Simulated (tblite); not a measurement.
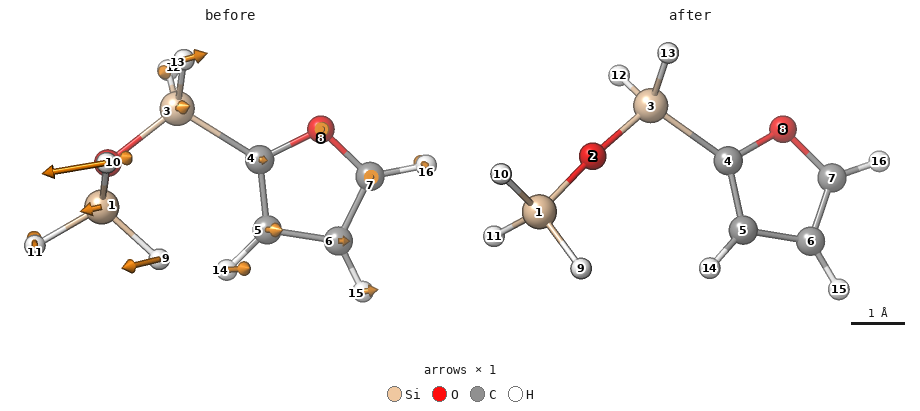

The structure of C$_{4}$H$_{8}$O$_{2}$Si$_{2}$ before (left) and after (right) a relaxation, at one scale. The orange arrows give the displacements, at their true length.

Style: ball-and-stick. Shown at a tilt.

Computed with GFN2-xTB geometry optimisation, gas phase in tblite. 

### Describe what moved and what it gained.

After 179 geometry steps the energy has fallen by 64.8 kJ/mol. H10 moves most after the best rigid fit: 1.28 Å. Largest moves by element: H 1.28 Å, O 0.95 Å, C 0.62 Å, Si 0.44 Å. Some distances before and after: Si1–Si3 2.870 → 3.231 Å, O2–Si3 1.698 → 1.617 Å, Si1–O2 1.694 → 1.618 Å, C4–O8 1.310 → 1.357 Å. Bond angles that change, for instance: Si1–O2–Si3 115.6° → 175.4°, O2–Si1–H10 114.7° → 106.3°, O8–C7–H16 124.9° → 117.3°. Cost: 5 s on 1 thread of Intel(R) Xeon(R) Processor @ 2.50GHz, with other jobs on the host.
